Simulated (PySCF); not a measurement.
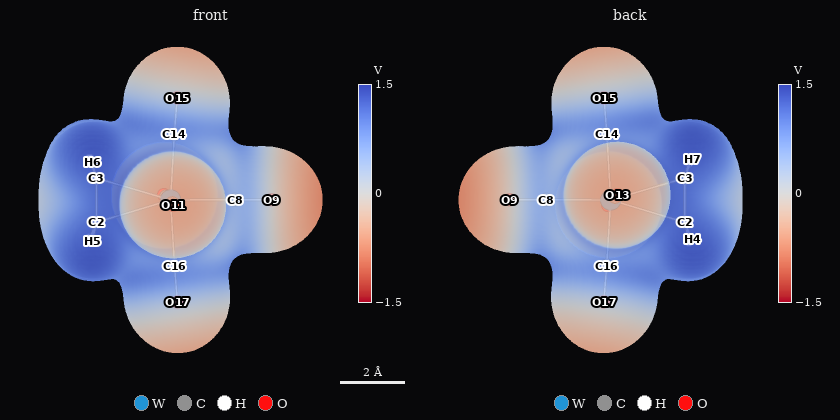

C$_{7}$H$_{4}$O$_{5}$W (W(C2H4)(CO)5). The molecular electrostatic potential painted on the density surface at 0.002 e/bohr³, seen from the front and from behind; red is negative and blue positive.

Geometry: PBE0-D3(BJ)/def2-SVP; core potentials replace the inner electrons of W.

Theory: CAM-B3LYP/def2-SVPD, SCF density, gas phase, scalar-relativistic core potentials on the heavy atoms (PySCF 2.14.0).

The calculation's input:

```
{"job": {"kind": "uv", "xc": "CAM-B3LYP", "basis": "def2-SVPD", "ip": false, "nstates": 10}, "charge": 0, "multiplicity": 1}
W      0.000729     0.001212    -0.525673
C      0.000855    -0.695249     1.796873
C     -0.014279     0.690134     1.798821
H     -0.920204    -1.259400     1.966453
H      0.932974    -1.238243     1.972608
H      0.906366     1.252119     1.975788
H     -0.946111     1.235070     1.970673
C     -0.009425     0.003826    -2.544956
O     -0.019928     0.003624    -3.691910
C      2.061278     0.007943    -0.484795
O      3.205915     0.010688    -0.462820
C     -2.060374    -0.007687    -0.483868
O     -3.205011    -0.012303    -0.461115
C     -0.001183     2.064421    -0.643258
O      0.001246     3.204361    -0.731182
C      0.014367    -2.060750    -0.649929
O      0.024223    -3.200356    -0.741459
```

Launched as:

```sh
OMP_NUM_THREADS=1 python probes_run.py task.json out
```

**Where is the surface potential most negative and most positive?**

The most negative region (about −0.8 V) lies over O9, the most positive (about +1.3 V) over H4, H5, H6 and H7.

Time and hardware: the TDDFT CAM-B3LYP/def2-SVPD run behind this (17 atoms in its input) took 5.2 min (wall time) on one thread of Arm Neoverse V1, with a peak memory of 1.9 GiB. The host was shared with other jobs.
